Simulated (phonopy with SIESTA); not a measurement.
# Vibrational modes of TiTe₂

A single layer of TiTe₂ with a hexagonal cell, 3.4 Å from its lowest to its highest nuclei. Drawn are two of the zone-centre modes. The arrows give direction and relative size of each atom's displacement. Modes computed with LDA in SIESTA and phonopy from the forces in 1 × 1 × 1 supercells with displaced atoms (15 × 15 × 1 k-points for the unit cell).

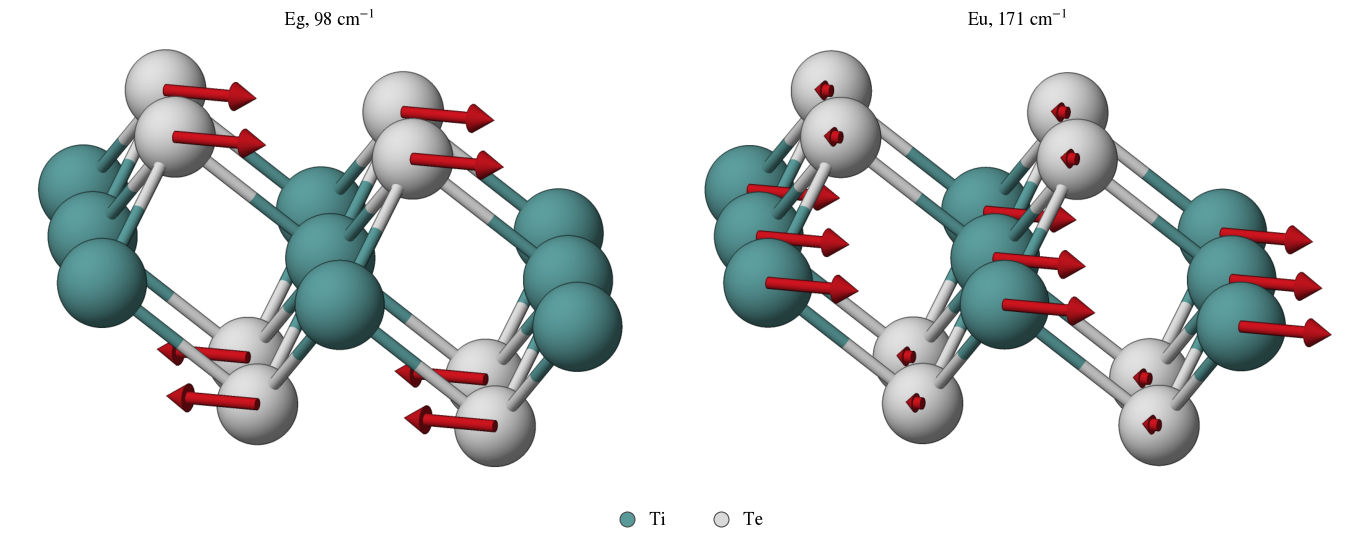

- The Eg mode at 98 cm⁻¹ is twofold, so the motion can also point elsewhere; in it the Ti atom stays at rest and the Te atoms move.
- The Eu mode at 171 cm⁻¹ is twofold, so the motion can also point elsewhere; in it Ti has 84 % of the kinetic energy.

Cost of the run (SIESTA, forces on displaced supercells, LDA, TiTe2, 3 atoms, k-mesh 15×15×1, basis DZP, supercell 1×1×1): 2.6 min of wall time on 2 threads of Arm Neoverse V2, shared host.
